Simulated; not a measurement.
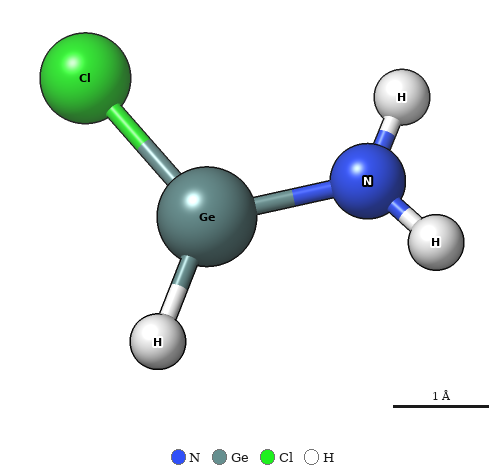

The structure as given in the input (ball-and-stick view, seen at an oblique angle). Sticks mark near contacts. Bond lengths as drawn: Cl–Ge 2.07 Å, Ge–H 1.51 Å, Ge–N 1.74 Å and H–N 1.02 Å.

# Single-point calculation of GeNH₃Cl (charge +1)

- system: GeNH₃Cl, charge +1
- method: B2PLYP/def2-TZVP, RKS

The geometry was optimised with r2SCAN/def2-SVP.

### The input
```yaml
crystal:
  periodic: [false, false, false]
  atoms:
    - {symbol: N, position_ang: [-0.607398, 0.276292, -0.706731]}
    - {symbol: Ge, position_ang: [0.483814, -0.073867, 0.596112]}
    - {symbol: Cl, position_ang: [1.153150, -2.027800, 0.725666]}
    - {symbol: H, position_ang: [-0.999724, 1.205777, -0.864798]}
    - {symbol: H, position_ang: [-0.910582, -0.430311, -1.378925]}
    - {symbol: H, position_ang: [0.922841, 0.985909, 1.582477]}
basis:
  gaussian:
    orbitals: def2-TZVP
total_charge: 1
hamiltonian:
  xc: {name: B2PLYP}
correlation:
  frozen_orbitals: {Cl: 5, Ge: 9, H: 0, "N": 1}
```

Machine: 1 thread of Arm Neoverse V2, 24 GiB of memory available, shared host.

Command:
```bash
dft run in.yaml --threads 1 --pin off --max-ram 3480MiB --events-out events.jsonl --progress --plain --runs-dir runs
```

### What the program printed
```
Functional definition: B2PLYP
  name "B2PLYP"
  parameter a = 0.53
  parameter c = 0.27
  exchange = (1 - a)*b88_x + a*exact_x
  correlation = (1 - c)*lyp_c + c*(mp2_os + mp2_ss)
887 factors; integrals over basis functions are off by at most 1.1e-3 eV
mean field evaluation 1: about -70544.4346 eV, gradient 7.1e1 eV
mean field evaluation 2: about -70544.5193 eV, gradient 7.1e1 eV
mean field evaluation 4: about -70553.5306 eV, gradient 1.2e1 eV
mean field evaluation 8: about -70553.8904 eV, gradient 5.8e-1 eV
mean field evaluation 16: about -70553.8916 eV, gradient 4.4e-4 eV
mean field -70553.89156536 eV, -2592.8076918818 hartree, gradient 6.5e-6 eV, S^2 0.000000; 0 other end points of the search recorded, 0 dependent functions left out
15 core orbitals not correlated: weight in the atoms' cores, before any rotation towards them, 1.000 or more for the frozen orbitals, at most 0.000 for the correlated occupied ones
reference -70553.89170278 eV, -2592.8076969316 hartree; 14, 14 occupied and 105, 105 virtual orbitals, 887 factors
second order -20.64008989 eV of doubles, -0.00000000 eV of singles
Total energy: -70559.46452705 eV, -2593.0124944461 hartree
```

### Key numbers

| quantity | value |
| --- | --- |
| outcome | converged |
| total energy | −2593.012494 hartree |
| SCF energy | −2592.807697 hartree |
| basis functions | 134 |
| SCF solution under orbital rotations | stable |
| wall time | 5.1 s |
| peak memory | 0.24 GiB |
